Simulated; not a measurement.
**Molecular dynamics, with input and output: HfH2Cl2F2 (part 1 of 3)**

The run: molecular dynamics of HfH2Cl2F2. Method and program: RKS PBE0-D4/def2-SVP.

It belongs to a series of runs on one base structure; here: dynamics from the highest image of the converged band. Figures and captions count atoms from 1; the log counts them from 0 in places.

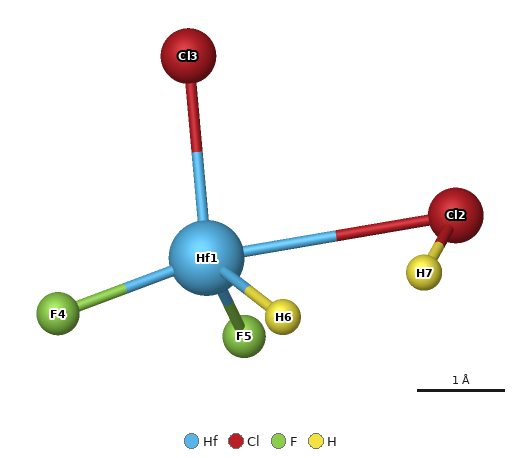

**Figure 1.** The input geometry (ball-and-stick view, seen at a tilt; atoms are numbered from 1 in the order of the input). Sticks mark near contacts. Bond lengths as drawn: Cl–H 1.31 Å, Cl–Hf 2.35 to 2.93 Å, F–Hf 1.89 to 1.90 Å and H–Hf 1.87 Å.

**Key numbers**

| quantity | value |
| --- | --- |
| outcome | finished |
| mean temperature over the second half | 148 K |
| trajectory | 193 steps, 96.5 fs |
| ensemble | nve |
| temperature in the input | 300.0 K |
| time step | 0.5 fs |
| potential energy (last step) | −31799.1330 eV |
| mean-field energy (last step) | −31798.9890 eV |
| largest force (length of the vector) (last step) | 0.945 eV/Å |
| hardware | 2 threads of Arm Neoverse V2, 24 GiB of memory available, shared host |
| wall time | 9.8 min (CPU time 19 min) |
| peak memory | 0.24 GiB |

**Remarks**

So short a trajectory is not equilibrated.

**The input**
```yaml
crystal:
  periodic: [false, false, false]
  atoms:
    - { symbol: Hf, position_ang: [0.153261, 0.40371, -0.237315] }
    - { symbol: Cl, position_ang: [0.960872, -0.261193, 2.504315] }
    - { symbol: Cl, position_ang: [2.266669, -0.422746, -0.861005] }
    - { symbol: F, position_ang: [-0.49186, 1.307007, -1.767349] }
    - { symbol: F, position_ang: [-1.244254, -0.811681, 0.186993] }
    - { symbol: H, position_ang: [0.211467, 1.878223, 0.903342] }
    - { symbol: H, position_ang: [0.718544, 1.018581, 2.37152] }
basis:
  gaussian: { orbitals: def2-SVP }
hamiltonian:
  xc: pbe0
  dispersion: d4
md:
  timestep: 0.5
  n_steps: 193
  ensemble: nve
  temperature: 300.0
  initial_velocities: maxwell_boltzmann
  seed: 3641
```

Run as:
```bash
dft run input.yaml --threads 2 --pin off --max-ram 3072MiB --backend cpu --events-out ev --progress --plain --runs-dir out
```

**What the program printed**
```
Engine: dft, aarch64-unknown-linux-gnu
Functional definition: PBE0
  parameter a = 0.25
  parameter kappa = 0.804
  parameter beta = 0.06672455060314922
  exchange = (1 - a)*pbe_x(kappa = kappa, mu = beta*pi^2/3) + a*exact_x
  correlation = pbe_c(beta = beta)
1073 factors; integrals over basis functions are off by at most 4.1e-4 eV
mean field evaluation 1: about -31794.9298 eV, gradient 4.8e1 eV
mean field evaluation 2: about -31776.5079 eV, gradient 1.2e2 eV
mean field evaluation 4: about -31798.9866 eV, gradient 2.5e0 eV
mean field evaluation 8: about -31799.0426 eV, gradient 4.7e-2 eV
mean field evaluation 16: about -31799.0426 eV, gradient 2.0e-5 eV
mean field -31799.04263613 eV, -1168.5932627124 hartree, gradient 2.0e-5 eV, S^2 0.000000; 0 other end points of the search recorded, 0 dependent functions left out
the calculation of the forces begins
reference -31799.04269236 eV, -1168.5932647788 hartree; 33, 33 occupied and 73, 73 virtual orbitals, 1073 factors
md step     0: t =     0.00 fs  T =   300.0 K  F+E_penalty+E_count = -31799.18759876 eV  E_kin = 0.193890 eV  conserved = -31798.99370876 eV  (27 SCF iters)
these checks for a lower state are left out or cut short: starts, cluster_reference, orbital_swaps, neighbouring_geometries, increment
1073 factors; integrals over basis functions are off by at most 4.2e-4 eV
mean field -31799.04158328 eV, -1168.5932240209 hartree, gradient 1.4e-5 eV, S^2 0.000000; 0 other end points of the search recorded, 0 dependent functions left out
the calculation of the forces begins
reference -31799.04163952 eV, -1168.5932260878 hartree; 33, 33 occupied and 73, 73 virtual orbitals, 1073 factors
md step     1: t =     0.50 fs  T =   298.4 K  F+E_penalty+E_count = -31799.18653761 eV  E_kin = 0.192850 eV  conserved = -31798.99368807 eV  (32 SCF iters, 3 dispersion substeps)
[... from here on the SCF iterations and repeated set-up lines of each step are left out, up to the last step ...]
md step     2: t =     1.00 fs  T =   293.1 K  F+E_penalty+E_count = -31799.18309869 eV  E_kin = 0.189460 eV  conserved = -31798.99363886 eV  (32 SCF iters, 3 dispersion substeps)
md step     3: t =     1.50 fs  T =   285.4 K  F+E_penalty+E_count = -31799.17803010 eV  E_kin = 0.184455 eV  conserved = -31798.99357518 eV  (33 SCF iters, 3 dispersion substeps)
md step     4: t =     2.00 fs  T =   276.7 K  F+E_penalty+E_count = -31799.17231846 eV  E_kin = 0.178806 eV  conserved = -31798.99351196 eV  (32 SCF iters, 3 dispersion substeps)
md step     5: t =     2.50 fs  T =   268.4 K  F+E_penalty+E_count = -31799.16695695 eV  E_kin = 0.173496 eV  conserved = -31798.99346114 eV  (32 SCF iters, 3 dispersion substeps)
md step     6: t =     3.00 fs  T =   262.0 K  F+E_penalty+E_count = -31799.16274940 eV  E_kin = 0.169318 eV  conserved = -31798.99343133 eV  (33 SCF iters, 3 dispersion substeps)
md step     7: t =     3.50 fs  T =   258.0 K  F+E_penalty+E_count = -31799.16016902 eV  E_kin = 0.166742 eV  conserved = -31798.99342706 eV  (31 SCF iters, 3 dispersion substeps)
md step     8: t =     4.00 fs  T =   256.6 K  F+E_penalty+E_count = -31799.15928140 eV  E_kin = 0.165832 eV  conserved = -31798.99344941 eV  (32 SCF iters, 3 dispersion substeps)
md step     9: t =     4.50 fs  T =   257.2 K  F+E_penalty+E_count = -31799.15973152 eV  E_kin = 0.166237 eV  conserved = -31798.99349499 eV  (32 SCF iters, 3 dispersion substeps)
md step    10: t =     5.00 fs  T =   258.8 K  F+E_penalty+E_count = -31799.16079992 eV  E_kin = 0.167244 eV  conserved = -31798.99355636 eV  (32 SCF iters, 3 dispersion substeps)
md step    11: t =     5.50 fs  T =   259.8 K  F+E_penalty+E_count = -31799.16152807 eV  E_kin = 0.167907 eV  conserved = -31798.99362133 eV  (32 SCF iters, 3 dispersion substeps)
md step    12: t =     6.00 fs  T =   258.8 K  F+E_penalty+E_count = -31799.16091323 eV  E_kin = 0.167239 eV  conserved = -31798.99367461 eV  (33 SCF iters, 3 dispersion substeps)
md step    13: t =     6.50 fs  T =   254.5 K  F+E_penalty+E_count = -31799.15815263 eV  E_kin = 0.164452 eV  conserved = -31798.99370014 eV  (32 SCF iters, 3 dispersion substeps)
md step    14: t =     7.00 fs  T =   246.3 K  F+E_penalty+E_count = -31799.15289354 eV  E_kin = 0.159208 eV  conserved = -31798.99368567 eV  (32 SCF iters, 3 dispersion substeps)
md step    15: t =     7.50 fs  T =   234.9 K  F+E_penalty+E_count = -31799.14541465 eV  E_kin = 0.151786 eV  conserved = -31798.99362890 eV  (33 SCF iters, 3 dispersion substeps)
md step    16: t =     8.00 fs  T =   221.4 K  F+E_penalty+E_count = -31799.13664860 eV  E_kin = 0.143107 eV  conserved = -31798.99354193 eV  (28 SCF iters, 3 dispersion substeps)
md step    17: t =     8.50 fs  T =   208.2 K  F+E_penalty+E_count = -31799.12798275 eV  E_kin = 0.134532 eV  conserved = -31798.99345054 eV  (32 SCF iters, 3 dispersion substeps)
md step    18: t =     9.00 fs  T =   197.2 K  F+E_penalty+E_count = -31799.12085513 eV  E_kin = 0.127469 eV  conserved = -31798.99338607 eV  (32 SCF iters, 3 dispersion substeps)
md step    19: t =     9.50 fs  T =   190.2 K  F+E_penalty+E_count = -31799.11627222 eV  E_kin = 0.122900 eV  conserved = -31798.99337250 eV  (33 SCF iters, 3 dispersion substeps)
md step    20: t =    10.00 fs  T =   187.3 K  F+E_penalty+E_count = -31799.11444589 eV  E_kin = 0.121031 eV  conserved = -31798.99341463 eV  (33 SCF iters, 3 dispersion substeps)
md step    21: t =    10.50 fs  T =   187.6 K  F+E_penalty+E_count = -31799.11472035 eV  E_kin = 0.121225 eV  conserved = -31798.99349584 eV  (32 SCF iters, 3 dispersion substeps)
md step    22: t =    11.00 fs  T =   189.1 K  F+E_penalty+E_count = -31799.11582479 eV  E_kin = 0.122239 eV  conserved = -31798.99358611 eV  (33 SCF iters, 3 dispersion substeps)
md step    23: t =    11.50 fs  T =   189.8 K  F+E_penalty+E_count = -31799.11633288 eV  E_kin = 0.122677 eV  conserved = -31798.99365545 eV  (33 SCF iters, 3 dispersion substeps)
md step    24: t =    12.00 fs  T =   187.9 K  F+E_penalty+E_count = -31799.11512802 eV  E_kin = 0.121443 eV  conserved = -31798.99368494 eV  (32 SCF iters, 3 dispersion substeps)
md step    25: t =    12.50 fs  T =   182.6 K  F+E_penalty+E_count = -31799.11170509 eV  E_kin = 0.118034 eV  conserved = -31798.99367084 eV  (33 SCF iters, 3 dispersion substeps)
md step    26: t =    13.00 fs  T =   174.3 K  F+E_penalty+E_count = -31799.10624147 eV  E_kin = 0.112619 eV  conserved = -31798.99362197 eV  (33 SCF iters, 3 dispersion substeps)
md step    27: t =    13.50 fs  T =   163.9 K  F+E_penalty+E_count = -31799.09946995 eV  E_kin = 0.105916 eV  conserved = -31798.99355406 eV  (33 SCF iters, 3 dispersion substeps)
md step    28: t =    14.00 fs  T =   153.1 K  F+E_penalty+E_count = -31799.09243784 eV  E_kin = 0.098954 eV  conserved = -31798.99348392 eV  (33 SCF iters, 3 dispersion substeps)
md step    29: t =    14.50 fs  T =   143.6 K  F+E_penalty+E_count = -31799.08623927 eV  E_kin = 0.092813 eV  conserved = -31798.99342656 eV  (33 SCF iters, 3 dispersion substeps)
md step    30: t =    15.00 fs  T =   136.8 K  F+E_penalty+E_count = -31799.08177833 eV  E_kin = 0.088386 eV  conserved = -31798.99339224 eV  (33 SCF iters, 3 dispersion substeps)
md step    31: t =    15.50 fs  T =   133.4 K  F+E_penalty+E_count = -31799.07959823 eV  E_kin = 0.086211 eV  conserved = -31798.99338674 eV  (32 SCF iters, 3 dispersion substeps)
md step    32: t =    16.00 fs  T =   133.6 K  F+E_penalty+E_count = -31799.07978490 eV  E_kin = 0.086374 eV  conserved = -31798.99341133 eV  (33 SCF iters, 3 dispersion substeps)
md step    33: t =    16.50 fs  T =   136.9 K  F+E_penalty+E_count = -31799.08194823 eV  E_kin = 0.088486 eV  conserved = -31798.99346229 eV  (34 SCF iters, 3 dispersion substeps)
md step    34: t =    17.00 fs  T =   142.0 K  F+E_penalty+E_count = -31799.08528432 eV  E_kin = 0.091753 eV  conserved = -31798.99353115 eV  (28 SCF iters, 3 dispersion substeps)
md step    35: t =    17.50 fs  T =   147.2 K  F+E_penalty+E_count = -31799.08871826 eV  E_kin = 0.095114 eV  conserved = -31798.99360393 eV  (32 SCF iters, 3 dispersion substeps)
md step    36: t =    18.00 fs  T =   150.8 K  F+E_penalty+E_count = -31799.09112645 eV  E_kin = 0.097463 eV  conserved = -31798.99366342 eV  (33 SCF iters, 3 dispersion substeps)
md step    37: t =    18.50 fs  T =   151.5 K  F+E_penalty+E_count = -31799.09161220 eV  E_kin = 0.097921 eV  conserved = -31798.99369165 eV  (32 SCF iters, 3 dispersion substeps)
md step    38: t =    19.00 fs  T =   148.7 K  F+E_penalty+E_count = -31799.08978335 eV  E_kin = 0.096108 eV  conserved = -31798.99367568 eV  (33 SCF iters, 3 dispersion substeps)
md step    39: t =    19.50 fs  T =   142.9 K  F+E_penalty+E_count = -31799.08594375 eV  E_kin = 0.092329 eV  conserved = -31798.99361429 eV  (33 SCF iters, 3 dispersion substeps)
md step    40: t =    20.00 fs  T =   135.5 K  F+E_penalty+E_count = -31799.08109766 eV  E_kin = 0.087575 eV  conserved = -31798.99352262 eV  (33 SCF iters, 3 dispersion substeps)
md step    41: t =    20.50 fs  T =   128.8 K  F+E_penalty+E_count = -31799.07670308 eV  E_kin = 0.083273 eV  conserved = -31798.99343041 eV  (32 SCF iters, 3 dispersion substeps)
md step    42: t =    21.00 fs  T =   125.1 K  F+E_penalty+E_count = -31799.07420750 eV  E_kin = 0.080836 eV  conserved = -31798.99337187 eV  (33 SCF iters, 3 dispersion substeps)
md step    43: t =    21.50 fs  T =   125.6 K  F+E_penalty+E_count = -31799.07452320 eV  E_kin = 0.081153 eV  conserved = -31798.99337063 eV  (32 SCF iters, 3 dispersion substeps)
md step    44: t =    22.00 fs  T =   130.3 K  F+E_penalty+E_count = -31799.07766864 eV  E_kin = 0.084241 eV  conserved = -31798.99342798 eV  (32 SCF iters, 3 dispersion substeps)
md step    45: t =    22.50 fs  T =   138.1 K  F+E_penalty+E_count = -31799.08274935 eV  E_kin = 0.089227 eV  conserved = -31798.99352215 eV  (32 SCF iters, 3 dispersion substeps)
md step    46: t =    23.00 fs  T =   146.5 K  F+E_penalty+E_count = -31799.08828907 eV  E_kin = 0.094670 eV  conserved = -31798.99361907 eV  (33 SCF iters, 3 dispersion substeps)
md step    47: t =    23.50 fs  T =   153.3 K  F+E_penalty+E_count = -31799.09275182 eV  E_kin = 0.099064 eV  conserved = -31798.99368757 eV  (32 SCF iters, 3 dispersion substeps)
md step    48: t =    24.00 fs  T =   156.8 K  F+E_penalty+E_count = -31799.09502700 eV  E_kin = 0.101316 eV  conserved = -31798.99371051 eV  (32 SCF iters, 3 dispersion substeps)
md step    49: t =    24.50 fs  T =   156.3 K  F+E_penalty+E_count = -31799.09470664 eV  E_kin = 0.101019 eV  conserved = -31798.99368740 eV  (33 SCF iters, 3 dispersion substeps)
md step    50: t =    25.00 fs  T =   152.4 K  F+E_penalty+E_count = -31799.09210658 eV  E_kin = 0.098476 eV  conserved = -31798.99363044 eV  (33 SCF iters, 3 dispersion substeps)
md step    51: t =    25.50 fs  T =   146.3 K  F+E_penalty+E_count = -31799.08808724 eV  E_kin = 0.094530 eV  conserved = -31798.99355771 eV  (33 SCF iters, 3 dispersion substeps)
md step    52: t =    26.00 fs  T =   139.7 K  F+E_penalty+E_count = -31799.08377387 eV  E_kin = 0.090286 eV  conserved = -31798.99348741 eV  (27 SCF iters, 3 dispersion substeps)
md step    53: t =    26.50 fs  T =   134.4 K  F+E_penalty+E_count = -31799.08026804 eV  E_kin = 0.086834 eV  conserved = -31798.99343409 eV  (33 SCF iters, 3 dispersion substeps)
md step    54: t =    27.00 fs  T =   131.5 K  F+E_penalty+E_count = -31799.07840997 eV  E_kin = 0.085002 eV  conserved = -31798.99340776 eV  (33 SCF iters, 3 dispersion substeps)
md step    55: t =    27.50 fs  T =   131.8 K  F+E_penalty+E_count = -31799.07861726 eV  E_kin = 0.085204 eV  conserved = -31798.99341284 eV  (33 SCF iters, 3 dispersion substeps)
md step    56: t =    28.00 fs  T =   135.2 K  F+E_penalty+E_count = -31799.08081036 eV  E_kin = 0.087362 eV  conserved = -31798.99344855 eV  (33 SCF iters, 3 dispersion substeps)
md step    57: t =    28.50 fs  T =   140.7 K  F+E_penalty+E_count = -31799.08442440 eV  E_kin = 0.090915 eV  conserved = -31798.99350917 eV  (33 SCF iters, 3 dispersion substeps)
md step    58: t =    29.00 fs  T =   146.9 K  F+E_penalty+E_count = -31799.08850703 eV  E_kin = 0.094924 eV  conserved = -31798.99358317 eV  (33 SCF iters, 3 dispersion substeps)
md step    59: t =    29.50 fs  T =   152.0 K  F+E_penalty+E_count = -31799.09190394 eV  E_kin = 0.098249 eV  conserved = -31798.99365459 eV  (32 SCF iters, 3 dispersion substeps)
md step    60: t =    30.00 fs  T =   154.4 K  F+E_penalty+E_count = -31799.09351761 eV  E_kin = 0.099813 eV  conserved = -31798.99370454 eV  (33 SCF iters, 3 dispersion substeps)
md step    61: t =    30.50 fs  T =   153.0 K  F+E_penalty+E_count = -31799.09260544 eV  E_kin = 0.098890 eV  conserved = -31798.99371556 eV  (32 SCF iters, 3 dispersion substeps)
md step    62: t =    31.00 fs  T =   147.6 K  F+E_penalty+E_count = -31799.08904635 eV  E_kin = 0.095368 eV  conserved = -31798.99367825 eV  (33 SCF iters, 3 dispersion substeps)
md step    63: t =    31.50 fs  T =   139.1 K  F+E_penalty+E_count = -31799.08347454 eV  E_kin = 0.089877 eV  conserved = -31798.99359784 eV  (32 SCF iters, 3 dispersion substeps)
md step    64: t =    32.00 fs  T =   129.5 K  F+E_penalty+E_count = -31799.07718355 eV  E_kin = 0.083687 eV  conserved = -31798.99349686 eV  (32 SCF iters, 3 dispersion substeps)
md step    65: t =    32.50 fs  T =   121.2 K  F+E_penalty+E_count = -31799.07176783 eV  E_kin = 0.078358 eV  conserved = -31798.99340973 eV  (32 SCF iters, 3 dispersion substeps)
md step    66: t =    33.00 fs  T =   116.4 K  F+E_penalty+E_count = -31799.06859009 eV  E_kin = 0.075221 eV  conserved = -31798.99336931 eV  (33 SCF iters, 3 dispersion substeps)
md step    67: t =    33.50 fs  T =   115.9 K  F+E_penalty+E_count = -31799.06827974 eV  E_kin = 0.074888 eV  conserved = -31798.99339149 eV  (32 SCF iters, 3 dispersion substeps)
md step    68: t =    34.00 fs  T =   119.2 K  F+E_penalty+E_count = -31799.07049251 eV  E_kin = 0.077026 eV  conserved = -31798.99346694 eV  (33 SCF iters, 3 dispersion substeps)
md step    69: t =    34.50 fs  T =   124.5 K  F+E_penalty+E_count = -31799.07405111 eV  E_kin = 0.080485 eV  conserved = -31798.99356607 eV  (27 SCF iters, 3 dispersion substeps)
md step    70: t =    35.00 fs  T =   129.6 K  F+E_penalty+E_count = -31799.07739662 eV  E_kin = 0.083743 eV  conserved = -31798.99365321 eV  (32 SCF iters, 3 dispersion substeps)
md step    71: t =    35.50 fs  T =   132.2 K  F+E_penalty+E_count = -31799.07913818 eV  E_kin = 0.085437 eV  conserved = -31798.99370147 eV  (32 SCF iters, 3 dispersion substeps)
md step    72: t =    36.00 fs  T =   131.2 K  F+E_penalty+E_count = -31799.07847553 eV  E_kin = 0.084775 eV  conserved = -31798.99370085 eV  (32 SCF iters, 3 dispersion substeps)
md step    73: t =    36.50 fs  T =   126.4 K  F+E_penalty+E_count = -31799.07536828 eV  E_kin = 0.081711 eV  conserved = -31798.99365742 eV  (32 SCF iters, 3 dispersion substeps)
md step    74: t =    37.00 fs  T =   118.9 K  F+E_penalty+E_count = -31799.07045521 eV  E_kin = 0.076868 eV  conserved = -31798.99358750 eV  (32 SCF iters, 3 dispersion substeps)
md step    75: t =    37.50 fs  T =   110.3 K  F+E_penalty+E_count = -31799.06480856 eV  E_kin = 0.071298 eV  conserved = -31798.99351029 eV  (33 SCF iters, 3 dispersion substeps)
md step    76: t =    38.00 fs  T =   102.4 K  F+E_penalty+E_count = -31799.05963067 eV  E_kin = 0.066187 eV  conserved = -31798.99344347 eV  (32 SCF iters, 3 dispersion substeps)
md step    77: t =    38.50 fs  T =    96.8 K  F+E_penalty+E_count = -31799.05597172 eV  E_kin = 0.062572 eV  conserved = -31798.99339997 eV  (33 SCF iters, 3 dispersion substeps)
md step    78: t =    39.00 fs  T =    94.6 K  F+E_penalty+E_count = -31799.05451734 eV  E_kin = 0.061130 eV  conserved = -31798.99338778 eV  (33 SCF iters, 3 dispersion substeps)
md step    79: t =    39.50 fs  T =    96.0 K  F+E_penalty+E_count = -31799.05546100 eV  E_kin = 0.062052 eV  conserved = -31798.99340877 eV  (33 SCF iters, 3 dispersion substeps)
md step    80: t =    40.00 fs  T =   100.6 K  F+E_penalty+E_count = -31799.05846972 eV  E_kin = 0.065010 eV  conserved = -31798.99345966 eV  (33 SCF iters, 3 dispersion substeps)
md step    81: t =    40.50 fs  T =   107.1 K  F+E_penalty+E_count = -31799.06274023 eV  E_kin = 0.069209 eV  conserved = -31798.99353134 eV  (32 SCF iters, 3 dispersion substeps)
md step    82: t =    41.00 fs  T =   113.8 K  F+E_penalty+E_count = -31799.06714893 eV  E_kin = 0.073540 eV  conserved = -31798.99360928 eV  (32 SCF iters, 3 dispersion substeps)
md step    83: t =    41.50 fs  T =   118.9 K  F+E_penalty+E_count = -31799.07048869 eV  E_kin = 0.076814 eV  conserved = -31798.99367460 eV  (32 SCF iters, 3 dispersion substeps)
md step    84: t =    42.00 fs  T =   120.8 K  F+E_penalty+E_count = -31799.07176910 eV  E_kin = 0.078061 eV  conserved = -31798.99370764 eV  (32 SCF iters, 3 dispersion substeps)
md step    85: t =    42.50 fs  T =   118.9 K  F+E_penalty+E_count = -31799.07052197 eV  E_kin = 0.076828 eV  conserved = -31798.99369382 eV  (32 SCF iters, 3 dispersion substeps)
md step    86: t =    43.00 fs  T =   113.5 K  F+E_penalty+E_count = -31799.06701814 eV  E_kin = 0.073387 eV  conserved = -31798.99363084 eV  (29 SCF iters, 3 dispersion substeps)
md step    87: t =    43.50 fs  T =   106.4 K  F+E_penalty+E_count = -31799.06228568 eV  E_kin = 0.068751 eV  conserved = -31798.99353463 eV  (32 SCF iters, 3 dispersion substeps)
md step    88: t =    44.00 fs  T =    99.7 K  F+E_penalty+E_count = -31799.05785409 eV  E_kin = 0.064417 eV  conserved = -31798.99343663 eV  (32 SCF iters, 3 dispersion substeps)
md step    89: t =    44.50 fs  T =    95.8 K  F+E_penalty+E_count = -31799.05526121 eV  E_kin = 0.061888 eV  conserved = -31798.99337364 eV  (32 SCF iters, 3 dispersion substeps)
md step    90: t =    45.00 fs  T =    96.1 K  F+E_penalty+E_count = -31799.05548865 eV  E_kin = 0.062117 eV  conserved = -31798.99337117 eV  (33 SCF iters, 3 dispersion substeps)
md step    91: t =    45.50 fs  T =   100.8 K  F+E_penalty+E_count = -31799.05857381 eV  E_kin = 0.065143 eV  conserved = -31798.99343040 eV  (32 SCF iters, 3 dispersion substeps)
md step    92: t =    46.00 fs  T =   108.4 K  F+E_penalty+E_count = -31799.06358897 eV  E_kin = 0.070061 eV  conserved = -31798.99352845 eV  (33 SCF iters, 3 dispersion substeps)
md step    93: t =    46.50 fs  T =   116.6 K  F+E_penalty+E_count = -31799.06899514 eV  E_kin = 0.075367 eV  conserved = -31798.99362860 eV  (32 SCF iters, 3 dispersion substeps)
md step    94: t =    47.00 fs  T =   123.0 K  F+E_penalty+E_count = -31799.07320135 eV  E_kin = 0.079503 eV  conserved = -31798.99369813 eV  (33 SCF iters, 3 dispersion substeps)
md step    95: t =    47.50 fs  T =   125.9 K  F+E_penalty+E_count = -31799.07507655 eV  E_kin = 0.081357 eV  conserved = -31798.99371914 eV  (32 SCF iters, 3 dispersion substeps)
```
